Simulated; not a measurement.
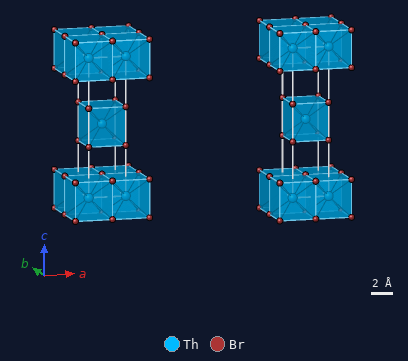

Two geometries of crystalline ThBr₂ (built on the MoSi2 type) (coarse preliminary run), drawn at one scale. One is the start of a relaxation, the other its converged end. A polyhedral model of the conventional cell (2 times the calculation's cell), seen slightly off an axis. Lengths and directions refer to the drawn axes.

Computed with DFT PBE, scalar-relativistic, plane waves, PAW. Settings: plane-wave cutoff 420 eV; k-point mesh 6 × 6 × 6; occupations gaussian; smearing width 0.05 eV; no spin polarisation; cell relaxed at fixed volume; force threshold 0.04 eV/Å; at most 40 steps.

Which geometry has the lower energy?

The right one is the relaxed one. Case: volume 31.457 Å^3/atom. The largest moves relative to the cell, 0.17 Å, are those of Br atoms. Th stays in place. The drawn cell changes at constant volume: a = b 3.713 → 3.590 Å (−3.3 %), c 13.689 → 14.648 Å (+7.0 %). Near-neighbour distances that change, for instance: Th–Th 3.713 → 3.590 Å, Br–Th 3.236 → 3.141 Å. The space group stays I4/mmm (No. 139). After 3 accepted moves (4 points after the start) the energy has fallen by 46.2 meV per atom. The largest force component goes from 0.49 to 0.026 eV/Å. Pressure: −3.97 GPa at the start and 0.07 GPa at the end. The SCF was repeated once at an unchanged geometry on a basis and grid sized afresh for the cell, which shifted the energy by less than 0.05 meV per atom at most. The run took 18 s on 2 threads of Arm Neoverse N1 (shared host), peak memory 0.4 GiB.
